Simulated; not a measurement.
## Run report: GeSiH7Cl, molecular dynamics (part 1 of 3)

The run: molecular dynamics of GeSiH7Cl. Method and program: RKS PBE/def2-SVP.

It belongs to a series of runs on one base structure; here: dynamics from the highest image of the converged band. Figures and captions count atoms from 1; the log counts them from 0 in places.

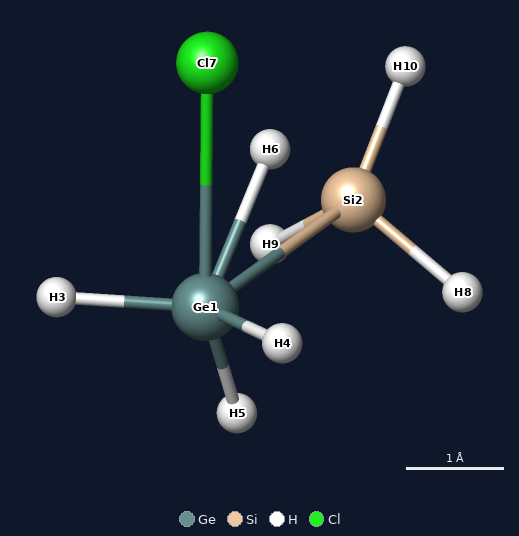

The starting structure (ball-and-stick view, seen at a tilt; atoms are numbered from 1 in the order of the input). Sticks mark near contacts. Bond lengths as drawn: Cl–Ge 2.66 Å, Ge–H 1.54 to 1.85 Å, Ge–Si 2.74 Å and H–Si 1.50 to 1.51 Å.

**The input**
```yaml
crystal:
  periodic: [false, false, false]
  atoms:
    - { symbol: Ge, position_ang: [-0.967233, 0.903746, -0.140763] }
    - { symbol: Si, position_ang: [0.708704, -1.225102, 0.270551] }
    - { symbol: H, position_ang: [-1.482553, 1.332637, -1.52931] }
    - { symbol: H, position_ang: [-1.031887, 1.880545, 1.049632] }
    - { symbol: H, position_ang: [-1.818341, -0.366609, 0.265829] }
    - { symbol: H, position_ang: [0.811574, 0.407094, -0.30854] }
    - { symbol: Cl, position_ang: [1.339151, 2.032096, -0.837444] }
    - { symbol: H, position_ang: [0.268376, -1.361936, 1.700305] }
    - { symbol: H, position_ang: [-0.024276, -2.175926, -0.631149] }
    - { symbol: H, position_ang: [2.196485, -1.426445, 0.160788] }
basis:
  gaussian: { orbitals: def2-SVP }
hamiltonian:
  xc: pbe
md:
  timestep: 0.5
  n_steps: 200
  ensemble: nve
  temperature: 100.0
  initial_velocities: maxwell_boltzmann
  seed: 4699
```

Hardware: 2 threads of Arm Neoverse V1, 24 GiB of memory available, shared host.

Launch command:
```bash
dft run input.yaml --threads 2 --pin off --max-ram 3072MiB --backend cpu --events-out ev --progress --plain --runs-dir out
```

**What the program printed**
```
Engine: dft, aarch64-unknown-linux-gnu
Functional definition: PBE
  parameter kappa = 0.804
  parameter beta = 0.06672455060314922
  exchange = pbe_x(kappa = kappa, mu = beta*pi^2/3)
  correlation = pbe_c(beta = beta)
1148 factors; their error is unknown
mean field evaluation 1: about -76997.2804 eV, gradient 2.8e1 eV
mean field evaluation 2: about -76994.5366 eV, gradient 4.4e1 eV
mean field evaluation 4: about -76998.7031 eV, gradient 3.3e0 eV
mean field evaluation 8: about -76998.7292 eV, gradient 3.4e-2 eV
mean field evaluation 16: about -76998.6492 eV, gradient 2.2e-5 eV
mean field -76998.64916428 eV, -2829.6481652282 hartree, gradient 2.2e-5 eV, S^2 0.000000; 0 other end points of the search recorded, 0 dependent functions left out
the calculation of the forces begins
reference -76998.64920082 eV, -2829.6481665712 hartree; 35, 35 occupied and 68, 68 virtual orbitals, 1148 factors
md step     0: t =     0.00 fs  T =   100.0 K  F+E_penalty+E_count = -76998.64916428 eV  E_kin = 0.103408 eV  conserved = -76998.54575628 eV  (26 SCF iters)
these checks for a lower state are left out or cut short: starts, cluster_reference, orbital_swaps, neighbouring_geometries, increment
1148 factors; their error is unknown
mean field -76998.64787894 eV, -2829.6481179931 hartree, gradient 1.2e-5 eV, S^2 0.000000; 0 other end points of the search recorded, 0 dependent functions left out
the calculation of the forces begins
reference -76998.64791548 eV, -2829.6481193356 hartree; 35, 35 occupied and 68, 68 virtual orbitals, 1148 factors
md step     1: t =     0.50 fs  T =    98.8 K  F+E_penalty+E_count = -76998.64787894 eV  E_kin = 0.102127 eV  conserved = -76998.54575166 eV  (29 SCF iters)
[... from here on the SCF iterations and repeated set-up lines of each step are left out, up to the last step ...]
md step     2: t =     1.00 fs  T =    94.7 K  F+E_penalty+E_count = -76998.64362081 eV  E_kin = 0.097902 eV  conserved = -76998.54571869 eV  (30 SCF iters)
md step     3: t =     1.50 fs  T =    88.3 K  F+E_penalty+E_count = -76998.63693493 eV  E_kin = 0.091274 eV  conserved = -76998.54566099 eV  (30 SCF iters)
md step     4: t =     2.00 fs  T =    80.4 K  F+E_penalty+E_count = -76998.62875283 eV  E_kin = 0.083166 eV  conserved = -76998.54558706 eV  (30 SCF iters)
md step     5: t =     2.50 fs  T =    72.3 K  F+E_penalty+E_count = -76998.62025281 eV  E_kin = 0.074742 eV  conserved = -76998.54551120 eV  (30 SCF iters)
md step     6: t =     3.00 fs  T =    65.0 K  F+E_penalty+E_count = -76998.61264584 eV  E_kin = 0.067199 eV  conserved = -76998.54544711 eV  (29 SCF iters)
md step     7: t =     3.50 fs  T =    59.5 K  F+E_penalty+E_count = -76998.60694264 eV  E_kin = 0.061534 eV  conserved = -76998.54540898 eV  (29 SCF iters)
md step     8: t =     4.00 fs  T =    56.4 K  F+E_penalty+E_count = -76998.60374326 eV  E_kin = 0.058339 eV  conserved = -76998.54540462 eV  (23 SCF iters)
md step     9: t =     4.50 fs  T =    55.8 K  F+E_penalty+E_count = -76998.60311724 eV  E_kin = 0.057683 eV  conserved = -76998.54543399 eV  (30 SCF iters)
md step    10: t =     5.00 fs  T =    57.2 K  F+E_penalty+E_count = -76998.60460388 eV  E_kin = 0.059115 eV  conserved = -76998.54548868 eV  (30 SCF iters)
md step    11: t =     5.50 fs  T =    59.7 K  F+E_penalty+E_count = -76998.60733532 eV  E_kin = 0.061779 eV  conserved = -76998.54555642 eV  (30 SCF iters)
md step    12: t =     6.00 fs  T =    62.5 K  F+E_penalty+E_count = -76998.61023852 eV  E_kin = 0.064617 eV  conserved = -76998.54562168 eV  (30 SCF iters)
md step    13: t =     6.50 fs  T =    64.4 K  F+E_penalty+E_count = -76998.61227027 eV  E_kin = 0.066599 eV  conserved = -76998.54567160 eV  (30 SCF iters)
md step    14: t =     7.00 fs  T =    64.7 K  F+E_penalty+E_count = -76998.61262002 eV  E_kin = 0.066922 eV  conserved = -76998.54569789 eV  (30 SCF iters)
md step    15: t =     7.50 fs  T =    63.0 K  F+E_penalty+E_count = -76998.61084425 eV  E_kin = 0.065147 eV  conserved = -76998.54569759 eV  (29 SCF iters)
md step    16: t =     8.00 fs  T =    59.2 K  F+E_penalty+E_count = -76998.60691682 eV  E_kin = 0.061244 eV  conserved = -76998.54567277 eV  (30 SCF iters)
md step    17: t =     8.50 fs  T =    53.7 K  F+E_penalty+E_count = -76998.60120204 eV  E_kin = 0.055572 eV  conserved = -76998.54563029 eV  (26 SCF iters)
md step    18: t =     9.00 fs  T =    47.2 K  F+E_penalty+E_count = -76998.59436423 eV  E_kin = 0.048789 eV  conserved = -76998.54557557 eV  (30 SCF iters)
md step    19: t =     9.50 fs  T =    40.4 K  F+E_penalty+E_count = -76998.58725533 eV  E_kin = 0.041738 eV  conserved = -76998.54551769 eV  (30 SCF iters)
md step    20: t =    10.00 fs  T =    34.2 K  F+E_penalty+E_count = -76998.58078184 eV  E_kin = 0.035317 eV  conserved = -76998.54546447 eV  (28 SCF iters)
md step    21: t =    10.50 fs  T =    29.4 K  F+E_penalty+E_count = -76998.57578387 eV  E_kin = 0.030362 eV  conserved = -76998.54542208 eV  (23 SCF iters)
md step    22: t =    11.00 fs  T =    26.6 K  F+E_penalty+E_count = -76998.57293388 eV  E_kin = 0.027539 eV  conserved = -76998.54539510 eV  (23 SCF iters)
md step    23: t =    11.50 fs  T =    26.4 K  F+E_penalty+E_count = -76998.57266138 eV  E_kin = 0.027275 eV  conserved = -76998.54538627 eV  (23 SCF iters)
md step    24: t =    12.00 fs  T =    28.7 K  F+E_penalty+E_count = -76998.57510774 eV  E_kin = 0.029711 eV  conserved = -76998.54539643 eV  (23 SCF iters)
md step    25: t =    12.50 fs  T =    33.5 K  F+E_penalty+E_count = -76998.58011211 eV  E_kin = 0.034688 eV  conserved = -76998.54542455 eV  (23 SCF iters)
md step    26: t =    13.00 fs  T =    40.4 K  F+E_penalty+E_count = -76998.58722822 eV  E_kin = 0.041760 eV  conserved = -76998.54546777 eV  (23 SCF iters)
md step    27: t =    13.50 fs  T =    48.6 K  F+E_penalty+E_count = -76998.59577142 eV  E_kin = 0.050250 eV  conserved = -76998.54552151 eV  (29 SCF iters)
md step    28: t =    14.00 fs  T =    57.4 K  F+E_penalty+E_count = -76998.60489376 eV  E_kin = 0.059314 eV  conserved = -76998.54557965 eV  (28 SCF iters)
md step    29: t =    14.50 fs  T =    65.8 K  F+E_penalty+E_count = -76998.61368341 eV  E_kin = 0.068049 eV  conserved = -76998.54563488 eV  (28 SCF iters)
md step    30: t =    15.00 fs  T =    73.1 K  F+E_penalty+E_count = -76998.62128079 eV  E_kin = 0.075603 eV  conserved = -76998.54567819 eV  (28 SCF iters)
md step    31: t =    15.50 fs  T =    78.6 K  F+E_penalty+E_count = -76998.62700766 eV  E_kin = 0.081303 eV  conserved = -76998.54570461 eV  (29 SCF iters)
md step    32: t =    16.00 fs  T =    82.0 K  F+E_penalty+E_count = -76998.63047508 eV  E_kin = 0.084768 eV  conserved = -76998.54570728 eV  (28 SCF iters)
md step    33: t =    16.50 fs  T =    83.2 K  F+E_penalty+E_count = -76998.63167333 eV  E_kin = 0.085989 eV  conserved = -76998.54568397 eV  (28 SCF iters)
md step    34: t =    17.00 fs  T =    82.6 K  F+E_penalty+E_count = -76998.63100259 eV  E_kin = 0.085366 eV  conserved = -76998.54563689 eV  (28 SCF iters)
md step    35: t =    17.50 fs  T =    80.9 K  F+E_penalty+E_count = -76998.62923308 eV  E_kin = 0.083660 eV  conserved = -76998.54557356 eV  (28 SCF iters)
md step    36: t =    18.00 fs  T =    79.2 K  F+E_penalty+E_count = -76998.62738530 eV  E_kin = 0.081879 eV  conserved = -76998.54550624 eV  (29 SCF iters)
md step    37: t =    18.50 fs  T =    78.4 K  F+E_penalty+E_count = -76998.62654068 eV  E_kin = 0.081093 eV  conserved = -76998.54544809 eV  (27 SCF iters)
md step    38: t =    19.00 fs  T =    79.5 K  F+E_penalty+E_count = -76998.62762356 eV  E_kin = 0.082211 eV  conserved = -76998.54541276 eV  (28 SCF iters)
md step    39: t =    19.50 fs  T =    83.0 K  F+E_penalty+E_count = -76998.63119638 eV  E_kin = 0.085788 eV  conserved = -76998.54540870 eV  (29 SCF iters)
md step    40: t =    20.00 fs  T =    88.9 K  F+E_penalty+E_count = -76998.63732938 eV  E_kin = 0.091893 eV  conserved = -76998.54543670 eV  (28 SCF iters)
md step    41: t =    20.50 fs  T =    96.8 K  F+E_penalty+E_count = -76998.64558258 eV  E_kin = 0.100091 eV  conserved = -76998.54549153 eV  (28 SCF iters)
md step    42: t =    21.00 fs  T =   105.9 K  F+E_penalty+E_count = -76998.65509933 eV  E_kin = 0.109539 eV  conserved = -76998.54556056 eV  (28 SCF iters)
md step    43: t =    21.50 fs  T =   115.2 K  F+E_penalty+E_count = -76998.66479494 eV  E_kin = 0.119166 eV  conserved = -76998.54562934 eV  (28 SCF iters)
md step    44: t =    22.00 fs  T =   123.7 K  F+E_penalty+E_count = -76998.67358124 eV  E_kin = 0.127897 eV  conserved = -76998.54568440 eV  (28 SCF iters)
md step    45: t =    22.50 fs  T =   130.4 K  F+E_penalty+E_count = -76998.68057588 eV  E_kin = 0.134859 eV  conserved = -76998.54571671 eV  (28 SCF iters)
md step    46: t =    23.00 fs  T =   134.9 K  F+E_penalty+E_count = -76998.68525001 eV  E_kin = 0.139528 eV  conserved = -76998.54572209 eV  (28 SCF iters)
md step    47: t =    23.50 fs  T =   137.1 K  F+E_penalty+E_count = -76998.68749648 eV  E_kin = 0.141795 eV  conserved = -76998.54570189 eV  (28 SCF iters)
md step    48: t =    24.00 fs  T =   137.3 K  F+E_penalty+E_count = -76998.68761691 eV  E_kin = 0.141955 eV  conserved = -76998.54566193 eV  (28 SCF iters)
md step    49: t =    24.50 fs  T =   136.0 K  F+E_penalty+E_count = -76998.68624219 eV  E_kin = 0.140635 eV  conserved = -76998.54560751 eV  (28 SCF iters)
md step    50: t =    25.00 fs  T =   134.1 K  F+E_penalty+E_count = -76998.68422303 eV  E_kin = 0.138675 eV  conserved = -76998.54554811 eV  (28 SCF iters)
md step    51: t =    25.50 fs  T =   132.5 K  F+E_penalty+E_count = -76998.68249448 eV  E_kin = 0.137003 eV  conserved = -76998.54549175 eV  (28 SCF iters)
md step    52: t =    26.00 fs  T =   132.0 K  F+E_penalty+E_count = -76998.68195046 eV  E_kin = 0.136505 eV  conserved = -76998.54544499 eV  (28 SCF iters)
md step    53: t =    26.50 fs  T =   133.4 K  F+E_penalty+E_count = -76998.68333652 eV  E_kin = 0.137924 eV  conserved = -76998.54541283 eV  (28 SCF iters)
md step    54: t =    27.00 fs  T =   137.1 K  F+E_penalty+E_count = -76998.68716954 eV  E_kin = 0.141771 eV  conserved = -76998.54539813 eV  (28 SCF iters)
md step    55: t =    27.50 fs  T =   143.4 K  F+E_penalty+E_count = -76998.69368978 eV  E_kin = 0.148288 eV  conserved = -76998.54540178 eV  (24 SCF iters)
md step    56: t =    28.00 fs  T =   152.2 K  F+E_penalty+E_count = -76998.70284549 eV  E_kin = 0.157423 eV  conserved = -76998.54542273 eV  (28 SCF iters)
md step    57: t =    28.50 fs  T =   163.3 K  F+E_penalty+E_count = -76998.71430928 eV  E_kin = 0.168851 eV  conserved = -76998.54545825 eV  (27 SCF iters)
md step    58: t =    29.00 fs  T =   176.0 K  F+E_penalty+E_count = -76998.72752292 eV  E_kin = 0.182019 eV  conserved = -76998.54550397 eV  (28 SCF iters)
md step    59: t =    29.50 fs  T =   189.7 K  F+E_penalty+E_count = -76998.74176735 eV  E_kin = 0.196213 eV  conserved = -76998.54555447 eV  (27 SCF iters)
md step    60: t =    30.00 fs  T =   203.7 K  F+E_penalty+E_count = -76998.75625109 eV  E_kin = 0.210648 eV  conserved = -76998.54560280 eV  (27 SCF iters)
md step    61: t =    30.50 fs  T =   217.2 K  F+E_penalty+E_count = -76998.77021411 eV  E_kin = 0.224571 eV  conserved = -76998.54564265 eV  (28 SCF iters)
md step    62: t =    31.00 fs  T =   229.5 K  F+E_penalty+E_count = -76998.78303386 eV  E_kin = 0.237365 eV  conserved = -76998.54566877 eV  (29 SCF iters)
md step    63: t =    31.50 fs  T =   240.5 K  F+E_penalty+E_count = -76998.79432133 eV  E_kin = 0.248646 eV  conserved = -76998.54567513 eV  (28 SCF iters)
md step    64: t =    32.00 fs  T =   249.8 K  F+E_penalty+E_count = -76998.80400200 eV  E_kin = 0.258343 eV  conserved = -76998.54565945 eV  (28 SCF iters)
md step    65: t =    32.50 fs  T =   257.9 K  F+E_penalty+E_count = -76998.81235305 eV  E_kin = 0.266731 eV  conserved = -76998.54562198 eV  (28 SCF iters)
md step    66: t =    33.00 fs  T =   265.4 K  F+E_penalty+E_count = -76998.81999138 eV  E_kin = 0.274424 eV  conserved = -76998.54556747 eV  (28 SCF iters)
md step    67: t =    33.50 fs  T =   273.0 K  F+E_penalty+E_count = -76998.82779756 eV  E_kin = 0.282293 eV  conserved = -76998.54550491 eV  (28 SCF iters)
md step    68: t =    34.00 fs  T =   281.7 K  F+E_penalty+E_count = -76998.83677751 eV  E_kin = 0.291333 eV  conserved = -76998.54544473 eV  (28 SCF iters)
md step    69: t =    34.50 fs  T =   292.5 K  F+E_penalty+E_count = -76998.84788470 eV  E_kin = 0.302486 eV  conserved = -76998.54539914 eV  (28 SCF iters)
md step    70: t =    35.00 fs  T =   306.0 K  F+E_penalty+E_count = -76998.86183035 eV  E_kin = 0.316451 eV  conserved = -76998.54537909 eV  (27 SCF iters)
md step    71: t =    35.50 fs  T =   322.5 K  F+E_penalty+E_count = -76998.87892605 eV  E_kin = 0.333537 eV  conserved = -76998.54538941 eV  (27 SCF iters)
md step    72: t =    36.00 fs  T =   341.9 K  F+E_penalty+E_count = -76998.89900622 eV  E_kin = 0.353578 eV  conserved = -76998.54542856 eV  (27 SCF iters)
md step    73: t =    36.50 fs  T =   363.6 K  F+E_penalty+E_count = -76998.92145098 eV  E_kin = 0.375962 eV  conserved = -76998.54548910 eV  (27 SCF iters)
md step    74: t =    37.00 fs  T =   386.6 K  F+E_penalty+E_count = -76998.94530604 eV  E_kin = 0.399748 eV  conserved = -76998.54555811 eV  (27 SCF iters)
md step    75: t =    37.50 fs  T =   409.9 K  F+E_penalty+E_count = -76998.96947593 eV  E_kin = 0.423853 eV  conserved = -76998.54562284 eV  (27 SCF iters)
md step    76: t =    38.00 fs  T =   432.5 K  F+E_penalty+E_count = -76998.99293304 eV  E_kin = 0.447262 eV  conserved = -76998.54567105 eV  (27 SCF iters)
md step    77: t =    38.50 fs  T =   453.7 K  F+E_penalty+E_count = -76999.01490465 eV  E_kin = 0.469209 eV  conserved = -76998.54569591 eV  (25 SCF iters)
md step    78: t =    39.00 fs  T =   473.2 K  F+E_penalty+E_count = -76999.03499122 eV  E_kin = 0.489297 eV  conserved = -76998.54569423 eV  (27 SCF iters)
md step    79: t =    39.50 fs  T =   490.8 K  F+E_penalty+E_count = -76999.05321021 eV  E_kin = 0.507542 eV  conserved = -76998.54566796 eV  (27 SCF iters)
md step    80: t =    40.00 fs  T =   507.1 K  F+E_penalty+E_count = -76999.06996366 eV  E_kin = 0.524340 eV  conserved = -76998.54562365 eV  (27 SCF iters)
md step    81: t =    40.50 fs  T =   522.6 K  F+E_penalty+E_count = -76999.08594597 eV  E_kin = 0.540377 eV  conserved = -76998.54556877 eV  (27 SCF iters)
md step    82: t =    41.00 fs  T =   538.2 K  F+E_penalty+E_count = -76999.10202208 eV  E_kin = 0.556510 eV  conserved = -76998.54551195 eV  (27 SCF iters)
md step    83: t =    41.50 fs  T =   554.7 K  F+E_penalty+E_count = -76999.11909312 eV  E_kin = 0.573632 eV  conserved = -76998.54546084 eV  (27 SCF iters)
md step    84: t =    42.00 fs  T =   573.0 K  F+E_penalty+E_count = -76999.13797349 eV  E_kin = 0.592552 eV  conserved = -76998.54542181 eV  (27 SCF iters)
md step    85: t =    42.50 fs  T =   593.7 K  F+E_penalty+E_count = -76999.15929074 eV  E_kin = 0.613892 eV  conserved = -76998.54539867 eV  (27 SCF iters)
md step    86: t =    43.00 fs  T =   617.0 K  F+E_penalty+E_count = -76999.18342124 eV  E_kin = 0.638027 eV  conserved = -76998.54539436 eV  (27 SCF iters)
md step    87: t =    43.50 fs  T =   643.1 K  F+E_penalty+E_count = -76999.21045616 eV  E_kin = 0.665050 eV  conserved = -76998.54540637 eV  (27 SCF iters)
md step    88: t =    44.00 fs  T =   671.9 K  F+E_penalty+E_count = -76999.24021443 eV  E_kin = 0.694781 eV  conserved = -76998.54543327 eV  (27 SCF iters)
```

The PBE/def2-SVP dynamics run behind this (10 atoms in its input) took 6.4 min of wall time on 2 threads of Arm Neoverse V1. The machine was shared with other jobs. The program was a development build.
